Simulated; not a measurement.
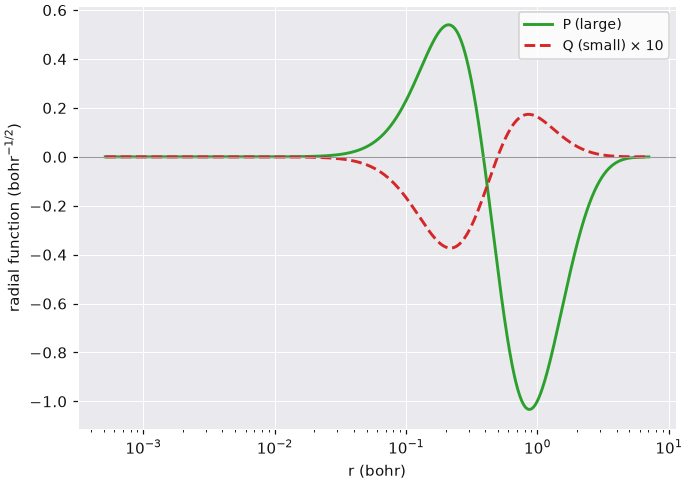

The californium ion Cf⁴⁺; electrons: [Rn] 5f8 (5f5/2: 6, 5f7/2: 2). Theory: Dirac Kohn-Sham, PBE, spin-unpolarised, spherical densities, finite nucleus (computed with the in-house radial solver).

```
Z 98
configuration [Rn] 5f8 7s0 6d0 7p0 6f0
relativity Dirac
functional pbe,pbe
spin unpolarised
j_filling energy
nucleus finite rms 5.8435 fm
c 137.035999084
```

The run was one of a batch (task.json lists them), launched with:
```bash
python run_ks.py task.json out
```

The plot shows the large and small radial components of one occupied spinor.

**Which spinor (n, l, j) is it?**

It is 5f7/2. The spinor has κ = −4: the large component has l = 3 and 1 radial node (r = 0.388 bohr), the small one has l = 4. The small component carries 0.049 % of the norm; ⟨r⟩ = 1.10 bohr and the eigenvalue is −47.5 eV. The nodes of P give n − l − 1 and its extent picks the shell; Q has as many nodes as P for κ < 0 and one more for κ > 0.

Cost: the run behind this took 0.29 s (wall time) on one thread (processor not recorded).
